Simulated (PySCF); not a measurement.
**Atomic calculation for Ds⁹⁹⁺**

Ds⁹⁹⁺, configuration 1s2 2s2 2p6 3s1, multiplicity 2. Computed at this level: unrestricted HF, even-tempered 16s10p4d4f, non-relativistic, point nucleus (PySCF).

**Input file**
```python
from pyscf import gto, scf, dft, mp, cc
mol = gto.M(atom="Ds 0 0 0", charge=99, spin=1, symmetry="D2h",
            basis=gto.etbs([(0, 16, 44, 2.5), (1, 10, 57, 2.5), (2, 4, 200, 2.7), (3, 4, 310, 2.7)]))
mf = scf.UHF(mol)
mf.irrep_nelec = {'Ag': (3, 2), 'B1u': (1, 1), 'B2u': (1, 1), 'B3u': (1, 1)}
mf.kernel()
```

The script is an equivalent of what the driver set up; the driver started from orbitals of its own, so the log can be shorter than this script's would be, and it computed the properties (radii, ⟨L²⟩, response) afterwards. It held the occupations shell by shell, which the script's counts by irreducible representation don't always enforce.

Hardware: 1 CPU thread, shared host.

**Output (extracts)**
```
damping factor = 0
level_shift factor = 0
DIIS = <class 'pyscf.scf.diis.CDIIS'>
diis_start_cycle = 1
diis_space = 10
diis_damp = 0
SCF conv_tol = 1e-09
SCF conv_tol_grad = None
number electrons alpha = 6  beta = 5
cycle= 1 E= -23829.6872538295  delta_E= -1.82e-11  |g|= 2.22e-07  |ddm|= 3.62e-07
converged SCF energy = -23829.6872538295  <S^2> = 0.75000031  2S+1 = 2.0000003
```

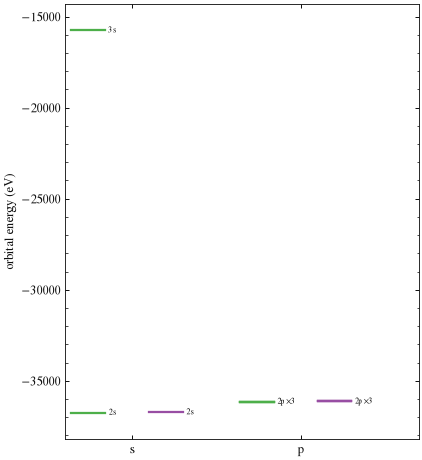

Figure 1. Orbital energies of the mean field, from the top down to −36.75 keV, by angular momentum, α spin at the left of each column and β at the right; ×n counts the orbitals under one label. The highest filled orbital is 3s α at −15.76 keV, the lowest empty one s β at −15.57 keV.

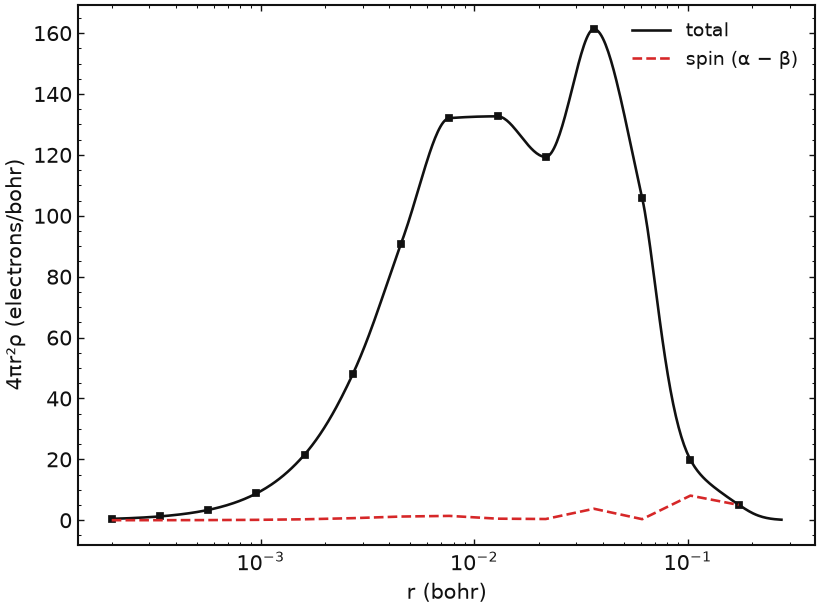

Figure 2. Spherically averaged radial density 4πr²ρ of the mean field and its spin part; markers are the stored points, which are sparse, and the line is a monotone interpolation between them. The largest stored value is 161 electrons/bohr at r = 0.036 bohr. Root-mean-square radii of the shells: 1s 0.0159, 2p 0.0519, 2s 0.0608, 3s 0.140 bohr.

**Summary**

- outcome: converged
- total energy: −23829.6873 hartree
- kinetic energy: 23828.9000 hartree
- −E/T (1 by the virial theorem at the basis-set limit): 1.0000
- ⟨S²⟩: 0.750
- SCF iterations: 1
- CPU time: 0.76 s (integrals apart)

**Remarks**

Relativity is left out, which matters for an atom this heavy.
